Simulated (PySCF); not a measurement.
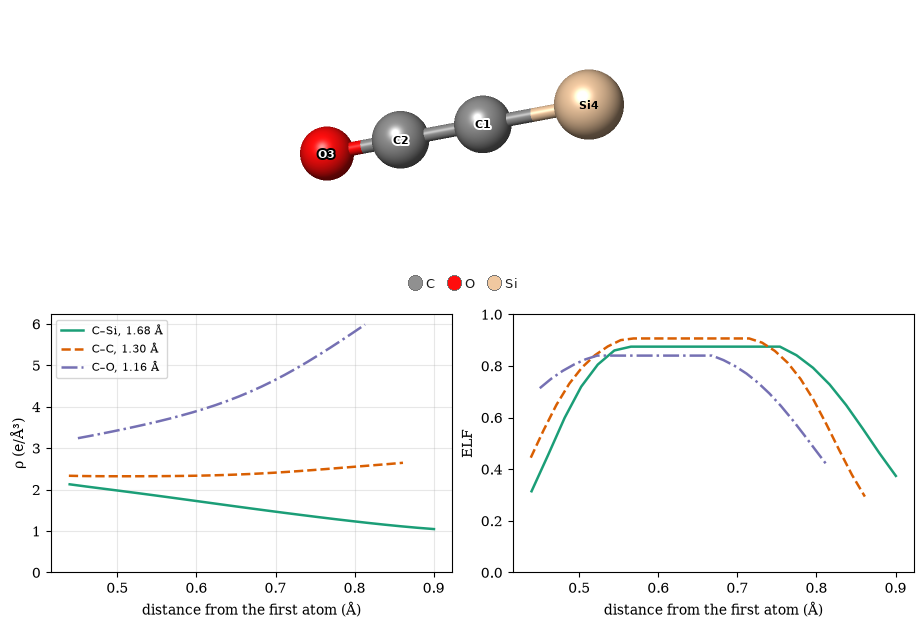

The picture shows: C₂OSi (SMILES O=C=C=[Si]). Electron density and ELF along straight lines between neighbouring atoms. The curves leave out the atomic cores. The structure is drawn too.

Geometry: PBE0-D3(BJ)/def2-SVP.

These are results of PySCF, Gaussian-basis quantum chemistry of an isolated molecule with PySCF, energy and nuclear gradient, functional PBE0, not measurements.

```xyz
4

C     0.0000    0.0000   -0.5216
C     0.0000    0.0000    0.7783
O     0.0000    0.0000    1.9399
Si    0.0000    0.0000   -2.1966
```

Question: What kind of bonding do the profiles show?

Answer: C–Si (1.68 Å): ρ at the midpoint is about 1.2 e/Å³; the ELF peaks at about 0.85 between the atoms (localised, covalent bonding).
C–C (1.30 Å): ρ at the midpoint is about 2.4 e/Å³; the ELF peaks at about 0.90 between the atoms: a multiple bond.
C–O (1.16 Å): ρ at the midpoint is about 3.8 e/Å³; the ELF peaks at about 0.85 between the atoms: a multiple bond.

Time and hardware: the PySCF run behind this (4 atoms in its input) took 20 s (wall time) on 2 threads of Intel Xeon at 2.5 GHz (Skylake/Cascade Lake). The host was shared with other jobs, which can slow a run.
